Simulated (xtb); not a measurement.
# B2O2 (diboron dioxide) at GFN1-xTB

Aim: a geometry optimisation of B2O2 (diboron dioxide). 

Program for the calculation: xtb 6.7.1 later snapshot.

5 further runs of the same task are left out: 5 set aside as unsound or not needed.

## 1. The structure to begin with

The species is B2O2 (4 atoms), meant as a singlet with charge 0. SMILES: `O=BB=O`. All atoms were displaced at random from a relaxed shape. The run starts from this shape.

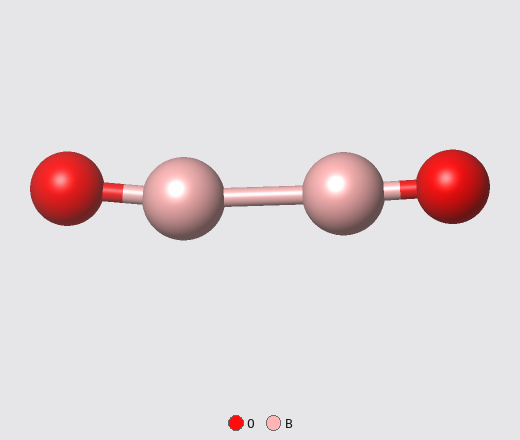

The structure, seen from a chosen angle (oxygen red, boron pink).

## 2. A geometry optimisation at GFN1-xTB

Contents of .CHRG:

```
0
```

Contents of .UHF:

```
0
```

Contents of struc.xyz:

```xyz
4
diboron dioxide
O     -0.746200     0.480580     1.867720
B     -0.411070     0.205290     0.715570
B      0.231300    -0.199660    -0.788230
O      0.709390    -0.466210    -1.801570
```

On the command line:

```sh
$ xtb struc.xyz --opt extreme --gfn1 > xtb.out
```

The program printed:

```text
* xtb version 6.7.1
[...]
[WARNING] Please study the warnings concerning your input carefully
-1- prog_main_parseArguments: The use of '--gfn1' is discouraged, please use '--gfn 1' next time
########################################################################
[...]
          :  # basis functions                  16          :
[...]
          :  # electrons                        18          :
[...]
          :  Hamiltonian                  GFN1-xTB          :
[...]
          :  net charge                          0          :
          :  unpaired electrons                  0          :
[...]
   *** convergence criteria satisfied after 10 iterations ***
[...]
   *** GEOMETRY OPTIMIZATION CONVERGED AFTER 11 ITERATIONS ***
[...]
   *** convergence criteria satisfied after 3 iterations ***
[...]
         ::                     SUMMARY                     ::
         :::::::::::::::::::::::::::::::::::::::::::::::::::::
         :: total energy             -12.325120499392 Eh    ::
         :: gradient norm              0.000016186814 Eh/a0 ::
         :: HOMO-LUMO gap              6.301038757607 eV    ::
         ::.................................................::
         :: SCC energy               -12.482460522916 Eh    ::
         :: -> electrostatic           0.076914604463 Eh    ::
         :: repulsion energy           0.158164020662 Eh    ::
         :: dispersion energy         -0.000823997138 Eh    ::
         :: halogen bond corr.         0.000000000000 Eh    ::
         :: add. restraining           0.000000000000 Eh    ::
         :: total charge               0.000000000000 e     ::
         :::::::::::::::::::::::::::::::::::::::::::::::::::::
[...]
         9        2.0000           -0.5244300             -14.2705 (HOMO)
        10                         -0.2928711              -7.9694 (LUMO)
[...]
     #   Z sym  total        # sym  WBO       # sym  WBO       # sym  WBO
 ---------------------------------------------------------------------------
     1   8      2.283 --     2      2.221
     2   5      3.215 --     1      2.221     3      0.956
     3   5      3.215 --     4      2.221     2      0.956
     4   8      2.283 --     3      2.221
 ---------------------------------------------------------------------------
[...]
          | TOTAL ENERGY              -12.325120499392 Eh   |
          | GRADIENT NORM               0.000016186814 Eh/α |
          | HOMO-LUMO GAP               6.301038757607 eV   |
           -------------------------------------------------
[...]
```

Standard error:

```text
normal termination of xtb
```

It also wrote xtbopt.xyz:

```text
4
 energy: -12.325120499392 gnorm: 0.000016186814 xtb: 6.7.1
O           -0.77640874153041        0.47259657412306        1.79939877297591
B           -0.34552192867554        0.19365827825042        0.72500131726067
B            0.23727101267150       -0.18366362924239       -0.72824008997428
O            0.66807965753430       -0.46259122312927       -1.80267000026191
```

It took 0.034 s on 1 thread of Arm Neoverse V1, shared host.

The path in brief:

| step | energy from the first frame kept (eV) |
| --- | --- |
| 0 | 0.0000 |
| 1 | -0.2050 |
| 2 | -0.1734 |
| 3 | -0.2119 |
| 4 | -0.2142 |
| 5 | -0.2154 |
| 6 | -0.2159 |
| 7 | -0.2160 |
| 8 | -0.2160 |
| 9 | -0.2160 |
| 10 | -0.2160 |

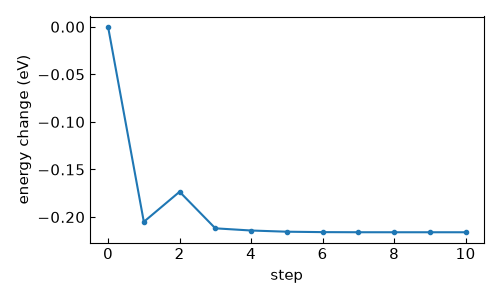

Energy along the run.

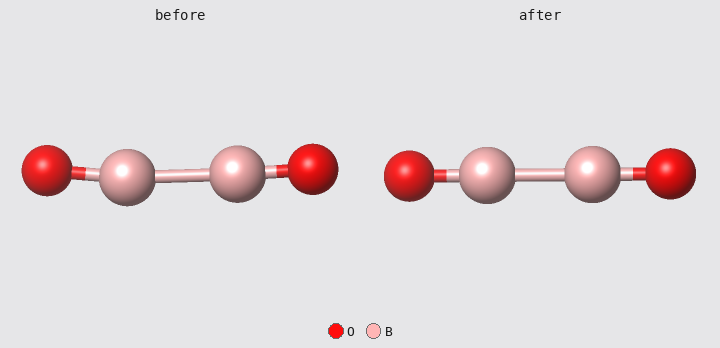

Before and after, at one scale.

After the run. Bond lengths: O1–B2 1.191 Å, B2–B3 1.611 Å, B3–O4 1.191 Å. Angles: O1–B2–B3 180.0°, B2–B3–O4 180.0°.

## 3. Summary of results

At GFN1-xTB:

| quantity | value |
| --- | --- |
| total energy at the end | -12.32512 Eh |
| dipole moment | 0.00 D |
| HOMO energy | -14.27 eV |
| LUMO energy | -7.97 eV |
| HOMO–LUMO gap | 6.30 eV |
| dispersion energy | -2.16 kJ/mol |

**Reading.** At the final geometry: Bond lengths: O1–B2 1.191 Å, B2–B3 1.611 Å, B3–O4 1.191 Å. Angles: O1–B2–B3 180.0°, B2–B3–O4 180.0°. The optimisation took 11 steps and changed the energy by -0.216 eV.
